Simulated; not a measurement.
Group exchange: C2H8InN + C2H6O → CH6InN + C3H8O

Species: C2H8InN `C[N](C)[InH2]`, singlet; C2H6O (ethanol) `CCO`, singlet; CH6InN `C[NH][InH2]`, singlet; C3H8O (methoxyethane) `CCOC`, singlet. The partners trade CH3 for H: N–CH3 and O–H bonds give way to N–H and O–CH3.

Shapes, held fixed at every level: PBE0-D4/def2-TZVP. Flexible molecules stand in one conformer, not always the lowest. Programs: an electronic-structure code. The zero-point and thermal change to 298 K, harmonic and unscaled (PBE0-D4/def2-TZVP), is +0.6 kJ/mol.

```
              level                    kind  ΔH(298 K) (kJ/mol)  less CCSD(T)/def2-TZVPP
      HF/def2-TZVPP            Hartree–Fock                -2.4                    -15.5
   SPW92/def2-TZVPP                     LDA               +14.8                     +1.7
B3LYP-D4/def2-TZVPP           global hybrid                +9.2                     -3.9
 PBE0-D4/def2-TZVPP           global hybrid               +11.8                     -1.3
 wB97M-V/def2-TZVPP  range-separated hybrid                +9.2                     -3.9
      CCSD/def2-SVP   coupled cluster or CI               +11.0                     -2.1
    CCSD/def2-TZVPP   coupled cluster or CI               +11.0                     -2.1
 CCSD(T)/def2-TZVPP   coupled cluster or CI               +13.1                      0.0
```

The highest level, CCSD(T)/def2-TZVPP, gives ΔH(298 K) = +13.1 kJ/mol; the levels span -2.4 to +14.8. They disagree on the sign: 7 of 8 are positive. The column of differences is taken from that level and isn't an error. No measured value is set beside it here. For atoms past krypton def2 sets carry core potentials with scalar relativity. Outer-core shells of In are correlated in most correlated rows, in sets that cover them unevenly.

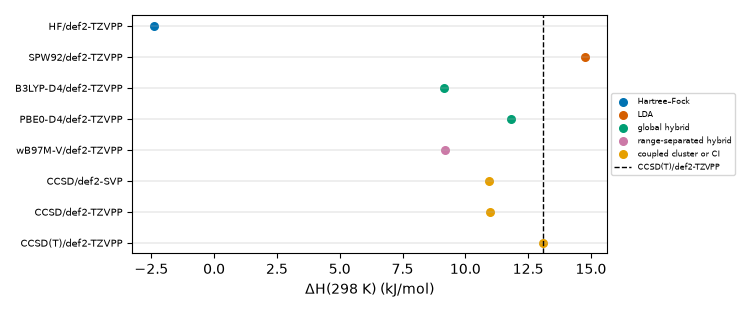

The values of the table, level by level.

Cost: 28 timed runs behind this (inputs of 9 to 12 atoms) needed 0.95 s to 5.2 min of wall time each (median 6.8 s), on 2 to 4 threads (processor not recorded). For example: PBE0-D4/def2-TZVPP single point (4 runs), 2.2 to 4.3 s each; B3LYP-D4/def2-TZVPP single point (4 runs), 2.5 to 8 s each; CCSD(T)/def2-SVP single point (4 runs), 2 to 9.5 s each; wB97M-V/def2-TZVPP single point (4 runs), 7 to 17 s each; PBE0-D4/def2-TZVP vibrational analysis (4 runs), 63 s to 5.2 min each; CCSD(T)/def2-TZVPP single point (4 runs), 30 s to 4.9 min each. This isn't a like-for-like benchmark. The program was a development build.
